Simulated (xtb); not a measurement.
# Geometry relaxation of C$_{3}$H$_{11}$NSn (part 1 of 4)

- system: C$_{3}$H$_{11}$NSn (SnH2Me(NMe2)), SMILES [H][Sn]([H])([CH3])[N](C)C
- method: GFN1-xTB (xtb 6.7.1)

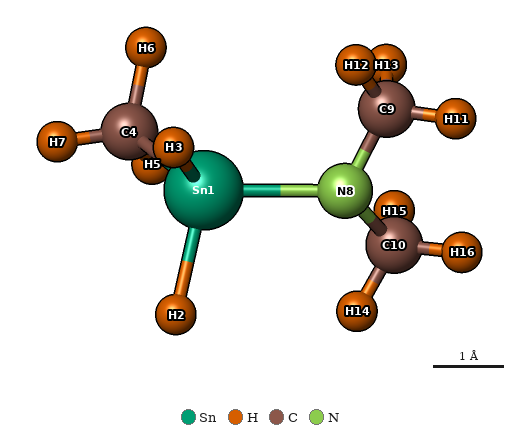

*The input geometry (ball-and-stick view, seen at a tilt; atoms are numbered from 1 in the order of the input). Sticks mark near contacts.*

Bond lengths as drawn: C–H 1.05 to 1.23 Å, C–N 1.33 to 1.52 Å, C–Sn 2.17 Å, H–Sn 1.73 to 1.83 Å and N–Sn 2.03 Å.

Input file (start.xyz)
```
16
start
Sn     0.953790     0.801010     0.591680
H      0.985250     0.799640     2.426310
H      2.635330     0.764110     0.166440
C     -0.171190     2.530810    -0.093410
H     -1.171610     2.458780     0.248010
H     -0.153610     2.550710    -1.325200
H      0.255480     3.419090     0.276140
N      0.281950    -1.068660     0.166440
C      0.360060    -1.455360    -1.102510
C     -1.071920    -1.477770     0.716930
H      0.317650    -2.504740    -1.160510
H      1.293630    -1.200810    -1.586570
H     -0.391180    -1.021040    -1.770600
H     -1.025270    -1.152980     1.760790
H     -1.894180    -1.055380     0.186480
H     -1.019860    -2.533600     0.635950
```

Hardware: 1 thread of Intel Xeon @ 2.70GHz, 189 GiB of memory available, shared host.

Launched with:
```bash
xtb start.xyz --gfn1 --opt vtight | tee out.txt
```

Log
```
* xtb version 6.7.1
   ID    Z sym.   atoms
    1   50 Sn     1
    2    1 H      2, 3, 5-7, 11-16
    3    6 C      4, 9, 10
    4    7 N      8

           -------------------------------------------------
          |                Calculation Setup                |
           -------------------------------------------------

          program call               : xtb start.xyz --gfn1 --opt vtight
          coordinate file            : start.xyz
          omp threads                :                     1

########################################################################
[WARNING] Please study the warnings concerning your input carefully
-1- prog_main_parseArguments: The use of '--gfn1' is discouraged, please use '--gfn 1' next time
########################################################################

           -------------------------------------------------
          |                 G F N 1 - x T B                 |
           -------------------------------------------------

      * Hamiltonian:
        H0-scaling (s, p, d)           1.850000    2.250000    2.000000
        zeta-weighting                 0.000000
      * Dispersion:
        s8                             2.400000
        a1                             0.630000
        a2                             5.000000
        s9                             0.000000
      * Repulsion:
        kExp                           1.500000
        rExp                           1.000000
      * Coulomb:
        alpha                          2.000000
        third order                    atomic
        anisotropic                    false
      * Halogen bond correction:
        rad-scale                      1.300000
        damping                        0.440000

          ...................................................
          :                      SETUP                      :
          :.................................................:
          :  # basis functions                  48          :
          :  # atomic orbitals                  47          :
          :  # shells                           33          :
          :  # electrons                        32          :
          :  # halogen bonds                     0          :
          :  max. iterations                   250          :
          :  Hamiltonian                  GFN1-xTB          :
          :  restarted?                      false          :
          :  GBSA solvation                  false          :
          :  PC potential                    false          :
          :  electronic temp.          300.0000000     K    :
          :  accuracy                    1.0000000          :
          :  -> integral cutoff          0.2500000E+02      :
          :  -> integral neglect         0.1000000E-07      :
          :  -> SCF convergence          0.1000000E-05 Eh   :
          :  -> wf. convergence          0.2000000E-04 e    :
          :  Broyden damping             0.4000000          :
          :  net charge                          0          :
          :  unpaired electrons                  0          :
          ...................................................

 iter      E             dE          RMSdq      gap      omega  full diag
   1    -18.0340491 -0.180340E+02  0.643E+00    3.31       0.0  T
   2    -18.0779314 -0.438823E-01  0.405E+00    4.01       1.0  T
   3    -18.0716995  0.623191E-02  0.980E-01    3.39       1.0  T
   4    -18.0805597 -0.886021E-02  0.183E-01    3.86       1.0  T
   5    -18.0810969 -0.537225E-03  0.315E-02    3.76       1.0  T
   6    -18.0811031 -0.617556E-05  0.586E-03    3.77       4.3  T
   7    -18.0811032 -0.159765E-06  0.864E-04    3.77      28.9  T
   8    -18.0811032 -0.702738E-08  0.188E-04    3.77     133.0  T
   9    -18.0811032  0.156319E-12  0.104E-04    3.77     241.1  T

   *** convergence criteria satisfied after 9 iterations ***

         #    Occupation            Energy/Eh            Energy/eV
      -------------------------------------------------------------
         1        2.0000           -0.9313841             -25.3443
       ...           ...                  ...                  ...
        10        2.0000           -0.5132582             -13.9665
        11        2.0000           -0.5025339             -13.6746
        12        2.0000           -0.4743645             -12.9081
        13        2.0000           -0.4609496             -12.5431
        14        2.0000           -0.4490070             -12.2181
        15        2.0000           -0.4377484             -11.9117
        16        2.0000           -0.3723178             -10.1313 (HOMO)
        17                         -0.2338522              -6.3634 (LUMO)
        18                         -0.1724745              -4.6933
        19                         -0.1540699              -4.1925
        20                         -0.1315689              -3.5802
        21                         -0.1106376              -3.0106
       ...                                ...                  ...
        47                          1.0573099              28.7709
      -------------------------------------------------------------
                  HL-Gap            0.1384656 Eh            3.7678 eV
             Fermi-level           -0.3030850 Eh           -8.2474 eV

 SCC (total)                   0 d,  0 h,  0 min,  0.016 sec
 SCC setup                      ...        0 min,  0.000 sec (  0.712%)
 Dispersion                     ...        0 min,  0.000 sec (  0.362%)
 classical contributions        ...        0 min,  0.000 sec (  0.156%)
 integral evaluation            ...        0 min,  0.004 sec ( 25.743%)
 iterations                     ...        0 min,  0.004 sec ( 23.309%)
 molecular gradient             ...        0 min,  0.008 sec ( 48.491%)
 printout                       ...        0 min,  0.000 sec (  1.158%)

         :::::::::::::::::::::::::::::::::::::::::::::::::::::
         ::                     SUMMARY                     ::
         :::::::::::::::::::::::::::::::::::::::::::::::::::::
         :: total energy             -17.881286233819 Eh    ::
         :: gradient norm              0.191496006064 Eh/a0 ::
         :: HOMO-LUMO gap              3.767840333236 eV    ::
         ::.................................................::
         :: SCC energy               -18.081103245682 Eh    ::
         :: -> electrostatic           0.015499344608 Eh    ::
         :: repulsion energy           0.205524358130 Eh    ::
         :: dispersion energy         -0.005707346266 Eh    ::
         :: halogen bond corr.         0.000000000000 Eh    ::
         :: add. restraining           0.000000000000 Eh    ::
         :: total charge              -0.000000000000 e     ::
         :::::::::::::::::::::::::::::::::::::::::::::::::::::

      -----------------------------------------------------------
     |                   =====================                   |
     |                        A N C O P T                        |
     |                   =====================                   |
     |               Approximate Normal Coordinate               |
     |                Rational Function Optimizer                |
      -----------------------------------------------------------
      -----------------------------------------------------------
     |                   =====================                   |
     |                        A N C O P T                        |
     |                   =====================                   |
     |               Approximate Normal Coordinate               |
     |                Rational Function Optimizer                |
      -----------------------------------------------------------

          ...................................................
          :                      SETUP                      :
          :.................................................:
          :   optimization level         verytight          :
          :   max. optcycles                   320          :
          :   ANC micro-cycles                  20          :
          :   degrees of freedom                42          :
          :.................................................:
          :   RF solver                   davidson          :
          :   write xtbopt.log                true          :
          :   linear?                        false          :
          :   energy convergence         0.1000000E-06 Eh   :
          :   grad. convergence          0.2000000E-03 Eh/α :
          :   maxmium RF displ.          1.0000000          :
          :   Hlow (freq-cutoff)         0.1000000E-01      :
          :   Hmax (freq-cutoff)         5.0000000          :
          :   S6 in model hess.         20.0000000          :
          ...................................................

generating ANC from exact Hessian ...
Using Lindh-Hessian (1995)
 Shifting diagonal of input Hessian by    9.7477204133464834E-003
 Lowest  eigenvalues of input Hessian
    0.000000    0.000000    0.000000    0.000000    0.000000    0.000000
    0.010000    0.010276    0.010469    0.010547    0.010926    0.011016
    0.011662    0.015153    0.015471    0.018374    0.018646    0.020298
 Highest eigenvalues
    1.150148    1.153828    1.222730    1.268039    1.297125    1.800712

........................................................................
.............................. CYCLE    1 ..............................
........................................................................

 iter      E             dE          RMSdq      gap      omega  full diag
   1    -18.0811032 -0.180811E+02  0.116E-05    3.77       0.0  T
   2    -18.0811032 -0.200018E-11  0.622E-06    3.77    4021.2  T
   3    -18.0811032 -0.198952E-12  0.256E-06    3.77    9752.2  T
     SCC iter.                  ...        0 min,  0.002 sec
     gradient                   ...        0 min,  0.008 sec
 * total energy  :   -17.8812862 Eh     change       -0.1070575E-09 Eh
   gradient norm :     0.1914953 Eh/α   predicted     0.0000000E+00 (-100.00%)
   displ. norm   :     0.4067877 α      lambda       -0.5014084E-01
   maximum displ.:     0.1919785 α      in ANC's #19, #21, #20, ...

........................................................................
.............................. CYCLE    2 ..............................
........................................................................

 iter      E             dE          RMSdq      gap      omega  full diag
   1    -18.0927793 -0.180928E+02  0.405E-01    4.24       0.0  T
   2    -18.0946666 -0.188729E-02  0.150E-01    4.09       1.0  T
   3    -18.0947403 -0.736963E-04  0.548E-02    4.12       1.0  T
   4    -18.0947472 -0.692207E-05  0.191E-02    4.10       1.3  T
   5    -18.0947484 -0.120168E-05  0.653E-03    4.10       3.8  T
   6    -18.0947484 -0.437552E-07  0.113E-03    4.10      22.2  T
   7    -18.0947484 -0.611391E-08  0.159E-04    4.10     156.8  T
   8    -18.0947484 -0.110489E-09  0.253E-05    4.10     989.6  T
     SCC iter.                  ...        0 min,  0.003 sec
     gradient                   ...        0 min,  0.008 sec
 * total energy  :   -17.9108869 Eh     change       -0.2960069E-01 Eh
   gradient norm :     0.0776489 Eh/α   predicted    -0.2921899E-01 (  -1.29%)
   displ. norm   :     0.3429668 α      lambda       -0.1657754E-01
   maximum displ.:     0.1509283 α      in ANC's #21, #8, #22, ...

........................................................................
.............................. CYCLE    3 ..............................
........................................................................

 iter      E             dE          RMSdq      gap      omega  full diag
   1    -18.0938253 -0.180938E+02  0.261E-01    4.01       0.0  T
   2    -18.0945989 -0.773669E-03  0.792E-02    3.98       1.0  T
   3    -18.0946323 -0.333166E-04  0.231E-02    4.00       1.1  T
   4    -18.0946331 -0.833989E-06  0.122E-02    3.99       2.0  T
   5    -18.0946335 -0.378142E-06  0.319E-03    3.99       7.8  T
   6    -18.0946335 -0.727722E-08  0.667E-04    3.99      37.5  T
   7    -18.0946335 -0.146374E-08  0.427E-05    3.99     585.7  T
   8    -18.0946335 -0.136673E-10  0.982E-06    3.99    2545.6  T
     SCC iter.                  ...        0 min,  0.003 sec
     gradient                   ...        0 min,  0.008 sec
 * total energy  :   -17.9139599 Eh     change       -0.3072942E-02 Eh
   gradient norm :     0.0559668 Eh/α   predicted    -0.9263747E-02 ( 201.46%)
   displ. norm   :     0.1715888 α      lambda       -0.5938042E-02
   maximum displ.:     0.0848421 α      in ANC's #21, #6, #4, ...

........................................................................
.............................. CYCLE    4 ..............................
........................................................................

 iter      E             dE          RMSdq      gap      omega  full diag
   1    -18.0932053 -0.180932E+02  0.135E-01    4.07       0.0  T
   2    -18.0934149 -0.209575E-03  0.392E-02    4.10       1.0  T
   3    -18.0934254 -0.105084E-04  0.102E-02    4.09       2.5  T
   4    -18.0934262 -0.750728E-06  0.541E-03    4.09       4.6  T
   5    -18.0934262 -0.721450E-07  0.122E-03    4.09      20.4  T
   6    -18.0934262 -0.202864E-09  0.302E-04    4.09      82.9  T
   7    -18.0934262 -0.365393E-09  0.461E-05    4.09     541.8  T
   8    -18.0934262 -0.372680E-11  0.701E-06    4.09    3568.3  T
     SCC iter.                  ...        0 min,  0.003 sec
     gradient                   ...        0 min,  0.008 sec
 * total energy  :   -17.9168254 Eh     change       -0.2865547E-02 Eh
   gradient norm :     0.0135560 Eh/α   predicted    -0.3056437E-02 (   6.66%)
   displ. norm   :     0.1491479 α      lambda       -0.7306407E-03
   maximum displ.:     0.0784042 α      in ANC's #8, #10, #5, ...

........................................................................
.............................. CYCLE    5 ..............................
........................................................................

 iter      E             dE          RMSdq      gap      omega  full diag
   1    -18.0957375 -0.180957E+02  0.579E-02    4.19       0.0  T
   2    -18.0957877 -0.502288E-04  0.167E-02    4.17       1.5  T
   3    -18.0957891 -0.143049E-05  0.691E-03    4.17       3.6  T
   4    -18.0957893 -0.146307E-06  0.199E-03    4.17      12.6  T
   5    -18.0957893 -0.156053E-07  0.939E-04    4.17      26.6  T
   6    -18.0957893 -0.908596E-09  0.154E-04    4.17     161.9  T
   7    -18.0957893 -0.105508E-09  0.133E-05    4.17    1872.9  T
     SCC iter.                  ...        0 min,  0.002 sec
     gradient                   ...        0 min,  0.008 sec
 * total energy  :   -17.9170300 Eh     change       -0.2046274E-03 Eh
   gradient norm :     0.0071723 Eh/α   predicted    -0.3734492E-03 (  82.50%)
   displ. norm   :     0.0853825 α      lambda       -0.2683732E-03
   maximum displ.:     0.0374486 α      in ANC's #8, #6, #13, ...

........................................................................
.............................. CYCLE    6 ..............................
........................................................................

 iter      E             dE          RMSdq      gap      omega  full diag
   1    -18.0965848 -0.180966E+02  0.243E-02    4.14       0.0  T
   2    -18.0965915 -0.671025E-05  0.624E-03    4.14       4.0  T
   3    -18.0965917 -0.206157E-06  0.411E-03    4.14       6.1  T
   4    -18.0965917 -0.283147E-07  0.158E-03    4.14      15.8  T
   5    -18.0965917 -0.447351E-09  0.608E-04    4.14      41.1  T
   6    -18.0965917 -0.864759E-09  0.562E-05    4.14     445.2  T
   7    -18.0965917 -0.143423E-10  0.565E-06    4.14    4427.8  T
     SCC iter.                  ...        0 min,  0.002 sec
     gradient                   ...        0 min,  0.008 sec
 * total energy  :   -17.9171685 Eh     change       -0.1384837E-03 Eh
   gradient norm :     0.0034147 Eh/α   predicted    -0.1351631E-03 (  -2.40%)
   displ. norm   :     0.0711948 α      lambda       -0.9163299E-04
   maximum displ.:     0.0436427 α      in ANC's #2, #4, #6, ...

........................................................................
.............................. CYCLE    7 ..............................
........................................................................
```

Time and hardware: the xtb run behind this (16 atoms in its input) took 0.31 s (wall time) on one thread of Intel Xeon at 2.7 GHz. The machine was shared, so the time is rough.
